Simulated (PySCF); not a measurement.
# C₂H₆B₂F₂: core binding energies at several levels of theory, part 4 of 4

PySCF 2.14.0. Atoms count from 0.

**10. Core holes by ΔSCF: SCAN, non-relativistic**

Job settings and geometry (Å):

```
{"job": {"kind": "xps", "x2c": false}, "charge": 0, "multiplicity": 1}
C      1.597332    -0.180203     0.623661
B      0.614094    -0.109662    -0.585019
C     -0.736425     0.686589    -0.520017
B     -1.786803    -0.304222     0.061317
F     -1.932088    -0.477721     1.365171
F     -2.556293    -1.051202    -0.709859
H      2.349555     0.610689     0.425298
H      2.165830    -1.120463     0.681617
H      1.144829     0.050107     1.600033
H      0.894782    -0.680504    -1.618993
H     -0.656248     1.525650     0.190022
H     -1.067383     1.017580    -1.514664
```

With the program's defaults for keys left out, this is: delta-SCF UKS SCAN, pcX-2 on the ionised atom, pcseg-1 elsewhere, non-relativistic.

Standard output:

```text
ground state, core basis on atom 0 (C), 145 functions
  cycle   1  E = -329.07462111  |g| = 7.35e-01
  cycle   2  E = -328.97264729  |g| = 1.06e+00
  cycle   3  E = -329.18376719  |g| = 1.15e-01
  cycle   4  E = -329.18626728  |g| = 3.02e-02
  cycle   5  E = -329.18646536  |g| = 5.91e-03
  cycle   6  E = -329.18647298  |g| = 2.67e-03
  cycle   7  E = -329.18647549  |g| = 9.29e-04
  cycle   8  E = -329.18647575  |g| = 2.98e-04
  E(ground) = -329.18225225 Eh
hole in C 1s of atom 0
  cycle   1  E = -317.96479720  |g| = 1.50e+00
  cycle   2  E = -317.52696445  |g| = 1.64e+00
  cycle   3  E = -318.48581853  |g| = 2.91e-01
  cycle   4  E = -318.51485397  |g| = 9.06e-02
  cycle   5  E = -318.51844843  |g| = 3.71e-02
  cycle   6  E = -318.51902201  |g| = 1.31e-02
  cycle   7  E = -318.51906130  |g| = 7.51e-03
  cycle   8  E = -318.51908272  |g| = 1.32e-03
  cycle   9  E = -318.51908238  |g| = 1.01e-03
  cycle  10  E = -318.51908299  |g| = 4.22e-04
  E(ion) = -318.51391885 Eh   <S^2> = 0.7658   hole on atom = 1.000   binding energy = 290.300 eV
ground state, core basis on atom 1 (B), 145 functions
  cycle   1  E = -329.18022287  |g| = 3.92e-02
  cycle   2  E = -329.18013462  |g| = 2.86e-02
  cycle   3  E = -329.18034826  |g| = 1.08e-02
  cycle   4  E = -329.18038069  |g| = 1.35e-03
  cycle   5  E = -329.18038308  |g| = 2.57e-04
  E(ground) = -329.17781522 Eh
hole in B 1s of atom 1
  cycle   1  E = -321.56249405  |g| = 1.16e+00
  cycle   2  E = -319.00584973  |g| = 2.16e+00
  cycle   3  E = -321.74383607  |g| = 7.68e-01
  cycle   4  E = -321.93548462  |g| = 2.39e-01
  cycle   5  E = -321.96017188  |g| = 1.43e-01
  cycle   6  E = -321.96930298  |g| = 3.93e-02
  cycle   7  E = -321.97005028  |g| = 1.58e-02
  cycle   8  E = -321.97020043  |g| = 5.64e-03
  cycle   9  E = -321.97022541  |g| = 2.80e-03
  cycle  10  E = -321.97023338  |g| = 1.45e-03
  cycle  11  E = -321.97023488  |g| = 1.21e-03
  cycle  12  E = -321.97023537  |g| = 3.59e-04
  E(ion) = -321.96868809 Eh   <S^2> = 0.7860   hole on atom = 1.000   binding energy = 196.170 eV
ground state, core basis on atom 2 (C), 145 functions
  cycle   1  E = -329.18680916  |g| = 3.99e-02
  cycle   2  E = -329.18677193  |g| = 1.91e-02
  cycle   3  E = -329.18681728  |g| = 1.44e-02
  cycle   4  E = -329.18687593  |g| = 1.85e-03
  cycle   5  E = -329.18687471  |g| = 1.98e-04
  E(ground) = -329.18302261 Eh
hole in C 1s of atom 2
  cycle   1  E = -317.96165892  |g| = 1.51e+00
  cycle   2  E = -317.43342336  |g| = 1.72e+00
  cycle   3  E = -318.46964799  |g| = 3.68e-01
  cycle   4  E = -318.50197815  |g| = 2.36e-01
  cycle   5  E = -318.51936986  |g| = 4.06e-02
  cycle   6  E = -318.51981313  |g| = 1.31e-02
  cycle   7  E = -318.51988758  |g| = 5.72e-03
  cycle   8  E = -318.51990563  |g| = 1.67e-03
  cycle   9  E = -318.51990774  |g| = 1.17e-03
  cycle  10  E = -318.51990738  |g| = 5.01e-04
  cycle  11  E = -318.51990811  |g| = 7.45e-05
  E(ion) = -318.51545076 Eh   <S^2> = 0.7657   hole on atom = 1.000   binding energy = 290.279 eV
ground state, core basis on atom 3 (B), 145 functions
  cycle   1  E = -329.18863796  |g| = 5.31e-02
  cycle   2  E = -329.18826232  |g| = 6.52e-02
  cycle   3  E = -329.18898858  |g| = 1.34e-02
  cycle   4  E = -329.18901056  |g| = 4.33e-03
  cycle   5  E = -329.18901600  |g| = 6.73e-04
  cycle   6  E = -329.18901623  |g| = 1.77e-04
  E(ground) = -329.18718884 Eh
hole in B 1s of atom 3
  cycle   1  E = -321.47878751  |g| = 1.17e+00
  cycle   2  E = -319.65908911  |g| = 1.92e+00
  cycle   3  E = -321.69609085  |g| = 4.93e-01
  cycle   4  E = -321.83984764  |g| = 1.80e-01
  cycle   5  E = -321.85286278  |g| = 9.86e-02
  cycle   6  E = -321.85589483  |g| = 5.45e-02
  cycle   7  E = -321.85715727  |g| = 1.03e-02
  cycle   8  E = -321.85720800  |g| = 6.65e-03
  cycle   9  E = -321.85722707  |g| = 3.74e-03
  cycle  10  E = -321.85723338  |g| = 1.81e-03
  cycle  11  E = -321.85723697  |g| = 1.04e-03
  cycle  12  E = -321.85723762  |g| = 2.96e-04
  E(ion) = -321.85829347 Eh   <S^2> = 0.7877   hole on atom = 1.000   binding energy = 199.429 eV
ground state, core basis on atom 4 (F), 145 functions
  cycle   1  E = -329.22732822  |g| = 7.33e-02
  cycle   2  E = -329.22650393  |g| = 9.35e-02
  cycle   3  E = -329.22761197  |g| = 2.23e-02
  cycle   4  E = -329.22767528  |g| = 4.05e-03
  cycle   5  E = -329.22767655  |g| = 9.31e-04
  cycle   6  E = -329.22767726  |g| = 2.64e-04
  E(ground) = -329.22617159 Eh
hole in F 1s of atom 4
  cycle   1  E = -302.88320666  |g| = 2.57e+00
  cycle   2  E = -302.84948238  |g| = 2.10e+00
  cycle   3  E = -303.70267149  |g| = 4.10e-01
  cycle   4  E = -303.71154217  |g| = 3.70e-01
  cycle   5  E = -303.75813638  |g| = 5.00e-02
  cycle   6  E = -303.75866012  |g| = 3.04e-02
  cycle   7  E = -303.75916406  |g| = 3.18e-03
  cycle   8  E = -303.75916753  |g| = 1.31e-03
  cycle   9  E = -303.75916882  |g| = 3.71e-04
  E(ion) = -303.76495732 Eh   <S^2> = 0.7562   hole on atom = 1.000   binding energy = 692.835 eV
```

Wall time 29 s (1 thread of Arm Neoverse V2, shared host); peak memory 0.55 GiB.

Binding energies by hole, beside the orbital energy of the ground state; the difference holds orbital relaxation and, for a density functional, its self-interaction error:

```csv
hole,stands for,environment,ΔSCF (eV),−ε (eV),⟨S²⟩
C1s on C0,C0,methyl carbon bonded to B,290.30,273.0,0.766
B1s on B1,B1,"boron bonded to 2 C, H",196.17,180.4,0.786
C1s on C2,C2,sp3 CH2 bonded to 2 B,290.28,273.1,0.766
B1s on B3,B3,"boron bonded to C, 2 F",199.43,182.9,0.788
F1s on F4,"F4, F5",fluorine bonded to B,692.83,666.5,0.756
```

Each hole run stands for the others of its class of like atoms.

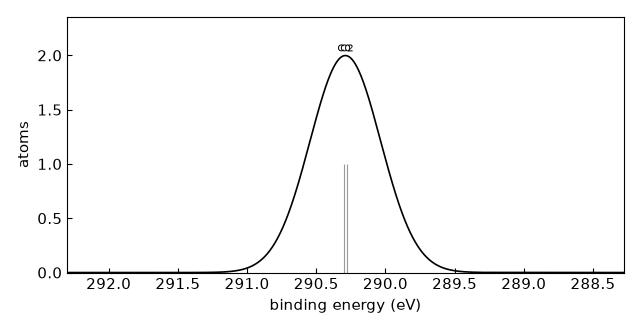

The C1s photoelectron lines, weighted by the number of atoms. Lines are broadened to a width of 0.60 eV (Gaussian).

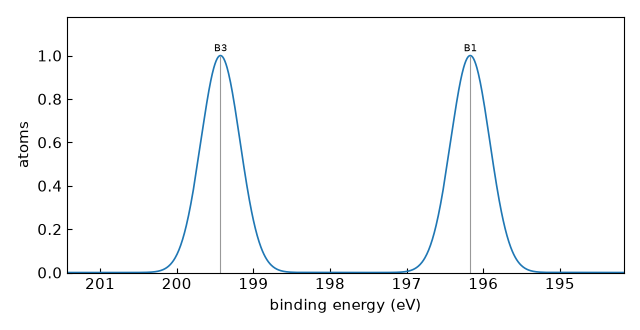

The B1s photoelectron lines, weighted by the number of atoms. Lines are broadened to a width of 0.60 eV (Gaussian).

**11. Results**

What follows sums up all 4 parts.

```
                                          quantity                    value
                                       point group                       C1
              rotational constants (main isotopes)     5.79, 2.11, 1.80 GHz
                  C1s binding energies, SCAN/pcX-2  C0 290.40, C2 290.38 eV
                  B1s binding energies, SCAN/pcX-2  B3 199.47, B1 196.21 eV
                  F1s binding energies, SCAN/pcX-2             F4 693.48 eV
                 C1s binding energies, B3LYP/pcX-2  C0 290.51, C2 290.44 eV
                 B1s binding energies, B3LYP/pcX-2  B3 199.88, B1 196.53 eV
                 F1s binding energies, B3LYP/pcX-2             F4 693.21 eV
                  C1s binding energies, PBE0/pcX-2  C0 289.95, C2 289.94 eV
                  B1s binding energies, PBE0/pcX-2  B3 199.19, B1 195.91 eV
                  F1s binding energies, PBE0/pcX-2             F4 692.59 eV
                   C1s binding energies, PBE/pcX-2  C0 289.58, C2 289.55 eV
                   B1s binding energies, PBE/pcX-2  B3 198.46, B1 195.37 eV
                   F1s binding energies, PBE/pcX-2             F4 692.27 eV
                    C1s binding energies, HF/pcX-2  C0 290.26, C2 290.18 eV
                    B1s binding energies, HF/pcX-2  B3 200.23, B1 196.38 eV
                    F1s binding energies, HF/pcX-2             F4 692.82 eV
                  C1s binding energies, SCAN/pcX-1  C0 290.41, C2 290.38 eV
                  B1s binding energies, SCAN/pcX-1  B3 199.52, B1 196.21 eV
                  F1s binding energies, SCAN/pcX-1             F4 693.70 eV
              C1s binding energies, SCAN/def2-TZVP  C0 290.80, C2 290.77 eV
              B1s binding energies, SCAN/def2-TZVP  B3 199.75, B1 196.57 eV
              F1s binding energies, SCAN/def2-TZVP             F4 694.19 eV
C1s binding energies, SCAN/pcX-2, non-relativistic  C0 290.30, C2 290.28 eV
B1s binding energies, SCAN/pcX-2, non-relativistic  B3 199.43, B1 196.17 eV
F1s binding energies, SCAN/pcX-2, non-relativistic             F4 692.83 eV
```

Single values in the summary come from the first sound run of each kind (SCAN/pcX-2), which need not be the best level. The start of the PBE0/def2-SVP relaxation was shaken at random by about 0.01 Å, so part of the energy gained, and of the first lengths quoted, undoes that. At B3LYP/pcX-2: the C1s levels computed lie within 0.07 eV of one another, too close to rank. At PBE0/pcX-2: the C1s levels computed lie within 0.01 eV of one another, too close to rank. At PBE0/pcX-2: B3 (boron bonded to C, 2 F) binds its B1s electron 3.29 eV more tightly than B1 (boron bonded to 2 C, H). At PBE/pcX-2: the C1s levels computed lie within 0.03 eV of one another, too close to rank. At PBE/pcX-2: The B1s levels kept as sound span 3.09 eV, from B1 (boron bonded to 2 C, H) up to B3 (boron bonded to C, 2 F). At HF/pcX-2: the C1s levels computed lie within 0.08 eV of one another, too close to rank. At HF/pcX-2: B3 (boron bonded to C, 2 F) binds its B1s electron 3.85 eV more tightly than B1 (boron bonded to 2 C, H). At SCAN/pcX-1: The B1s levels kept as sound span 3.32 eV, from B1 (boron bonded to 2 C, H) up to B3 (boron bonded to C, 2 F). At SCAN/pcX-2, non-relativistic: the C1s levels computed lie within 0.02 eV of one another, too close to rank. At SCAN/pcX-2, non-relativistic: B3 (boron bonded to C, 2 F) binds its B1s electron 3.26 eV more tightly than B1 (boron bonded to 2 C, H).
